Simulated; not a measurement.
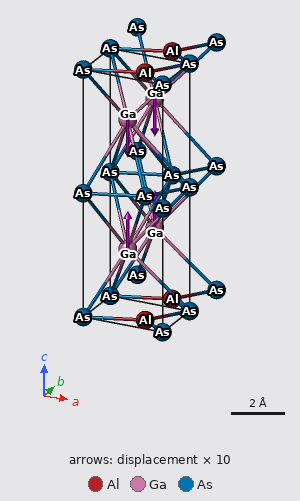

This is a relaxation of solid AlGa2As3 (a generated structure, set up in P-6m2). The starting structure is drawn; purple arrows show the displacements (the part carried along by the change of the cell is left out), magnified 10 times.

Style: ball-and-stick. Shown: the cell of the calculation, repeated 1 × 2 × 1 with one cell outlined, slightly off an axis.

Theory: DFT PBE, scalar-relativistic, plane waves, PAW.

The input:
```yaml
crystal:
  lattice:
    - [4.17354411, 0.0, 0.0]
    - [-2.08677205, 3.61439522, 0.0]
    - [0.0, 0.0, 9.53788624]
  atoms:
    - { symbol: Al, position: [0.66666667, 0.33333333, 0.0] }
    - { symbol: Ga, position: [0.33333333, 0.66666667, 0.239123] }
    - { symbol: Ga, position: [0.33333333, 0.66666667, 0.760877] }
    - { symbol: As, position: [0.66666667, 0.33333333, 0.5] }
    - { symbol: As, position: [0.0, 0.0, 0.0] }
    - { symbol: As, position: [0.0, 0.0, 0.5] }
basis:
  ecutwfc: 420
kpoints:
  mp_grid: { grid: [12, 12, 4] }
hamiltonian:
  xc: pbe
scf:
  occupations: { method: gaussian, width: 0.1 }
output:
  forces: true
  stress: true
  eigenvalues: true
  write_density: true
  write_potential: true
  elf: true
  volumetric_format: npy
relax:
  adjacent_minimum: "off"
  f_tol: 0.01
  max_steps: 80
  cell: { stress_tol: 0.05 }
```

Run as
```bash
dft run input.yaml --threads 1 --pin off --max-ram 2560MiB --backend cpu --events-out ev --progress --plain --runs-dir out
```

> What did the optimiser do to the structure, and how much energy did it gain?

The energy falls by 0.690 eV per cell of the calculation in 7 accepted moves (9 points after the start). The largest force component goes from 0.13 to 0.0066 eV/Å. Pressure: 3.20 GPa at the start and 0.02 GPa at the end. The line search rejected the trial step at point 7 of the run, counted from 0. At 1 point the geometry stayed and the basis and grid were re-selected for the new cell (energy shift of 0.6 meV per cell of the calculation at most each time). The largest moves relative to the cell, 0.15 Å, are those of Ga2 and Ga3. Ga2 goes along +c. Al and As stay in place. Cell: a = b 4.174 → 4.446 Å (+6.5 %), c 9.538 → 7.588 Å (−20.4 %). Volume −9.7 %. Some distances before and after: Ga2–As4 3.464 → 3.154 Å, Al1–As5 2.410 → 2.567 Å, As4–As6 2.410 → 2.567 Å, Ga2–As5 3.318 → 3.230 Å. The space group stays P-6m2 (No. 187). The run took 13 min on 1 thread of AMD EPYC (Zen 3) (shared host), peak memory 0.59 GiB.
